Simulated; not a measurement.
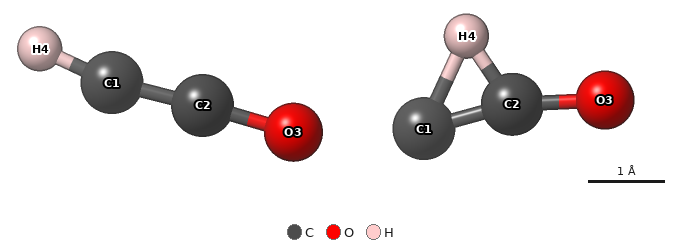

Two geometries of C2HO (charge −1), drawn at one scale. One is the start of a relaxation, the other its converged end. The picture is a ball-and-stick view, seen face on.

Method: RKS PBE0-D4/6-31G. (no spin polarisation; force threshold 0.02 eV/Å; at most 50 steps)

Question: Which geometry has the lower energy?

Answer: The left one is the relaxed one. The run was meant to prepare an end point of a later path (hydrogen shift) calculation, from a guessed geometry; whether the relaxed structure still is that end point isn't judged here. Over 11 geometry steps the energy falls by 274.5 kJ/mol. Largest force component: 7.1 eV/Å at the start, 0.0062 eV/Å at the end. The atom that moves furthest after the best rigid fit is H4 (1.17 Å). By element the largest moves are H 1.17 Å, C 0.72 Å, O 0.57 Å. Among the contacts that change: C2–H4 1.090 → 2.295 Å, C1–H4 1.353 → 1.061 Å, C2–O3 1.238 → 1.261 Å, C1–C2 1.224 → 1.244 Å. Bonds break: C2–H4 (1.09 → 2.29 Å). Among the angles between lasting bonds that change: C2–C1–H4 49.7° → 169.1°, C1–C2–O3 167.3° → 177.8°. Cost: 8.5 s on 1 thread of Arm Neoverse V1, with other jobs on the host, peak memory 0.093 GiB.

Limits of the set-up: the basis has no diffuse functions, which an anion needs.
